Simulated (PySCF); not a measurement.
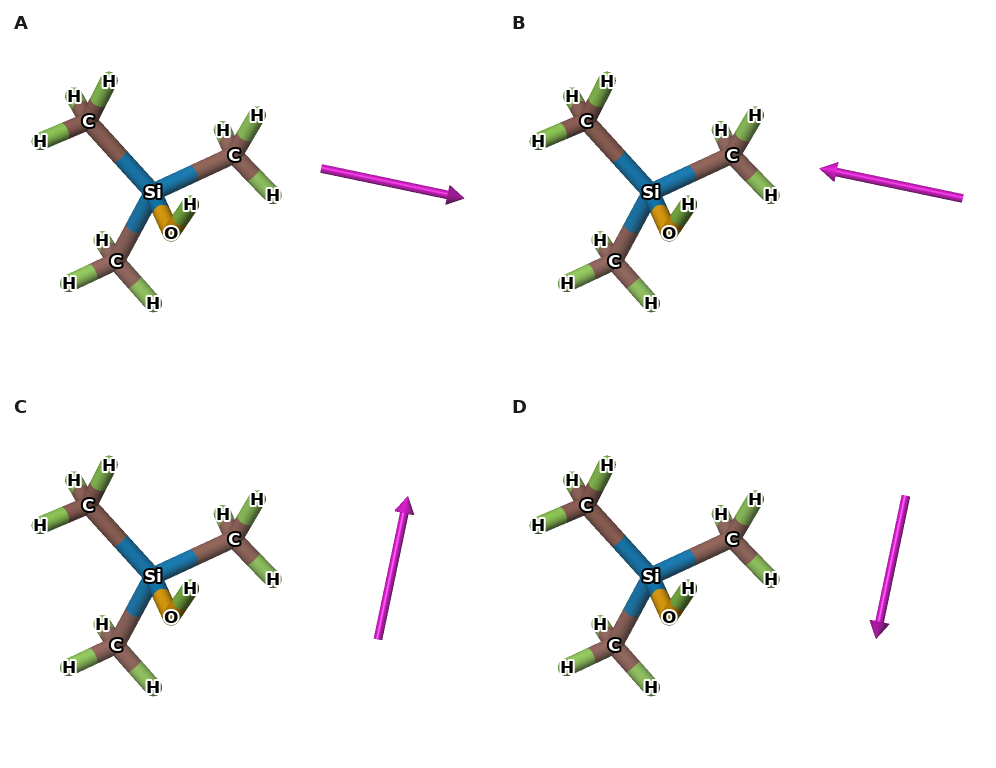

The same molecule four times, each with an arrow. Computed geometry: PBE0-D3(BJ)/def2-SVP optimisation. No frequency run is at hand to confirm it as a minimum. Properties computed with CAM-B3LYP/pcSseg-1, gas phase (PySCF 2.14.0).

**Which arrow points along the dipole moment, from the negative to the positive end?**

C. The dipole moment is 1.48 D.

The CAM-B3LYP/pcSseg-1 NMR shielding run behind this (15 atoms in its input) needed 15 s on one thread of Arm Neoverse V1, with a peak memory of 0.77 GiB. The host was shared with other jobs.
